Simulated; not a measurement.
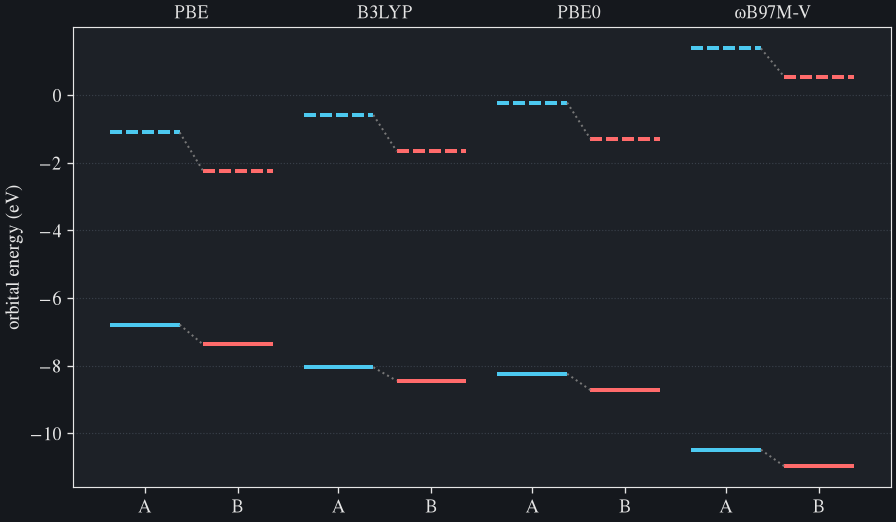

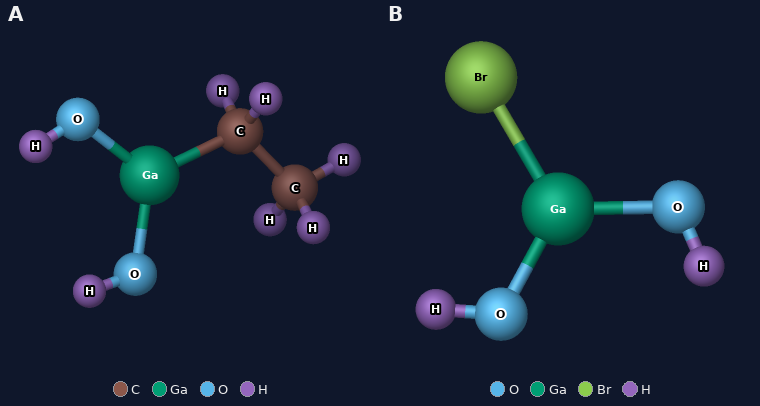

One change: A, C₂H₇GaO₂ (SMILES C[CH2][Ga]([OH])[OH]), becomes B, GaH₂O₂Br (SMILES [OH][Ga]([OH])[Br]). C₂H₅ on Ga is replaced by Br. HOMO (solid) and LUMO (dashed) computed in def2-TZVPP at PBE0-D4/def2-TZVP geometries, both minima by their frequencies, gas phase. Empty levels above zero depend strongly on the basis.

What does the change do to HOMO and LUMO?

PBE: the HOMO falls by 0.58 eV, the LUMO falls by 1.13 eV, and the separation goes from 5.68 to 5.14 eV. B3LYP: the HOMO falls by 0.40 eV, the LUMO falls by 1.07 eV, and the separation goes from 7.46 to 6.79 eV. PBE0: the HOMO falls by 0.48 eV, the LUMO falls by 1.07 eV, and the separation goes from 8.02 to 7.43 eV. ωB97M-V: the HOMO falls by 0.49 eV, the LUMO falls by 0.84 eV, and the separation goes from 11.86 to 11.51 eV.

Do the functionals agree on the effect?

They agree on the direction for both levels; the HOMO shift lies between −0.58 and −0.40 eV and the LUMO shift between −1.13 and −0.84 eV, while the separations themselves differ by up to 6.4 eV between functionals.

Caveats: one conformer of each flexible molecule.
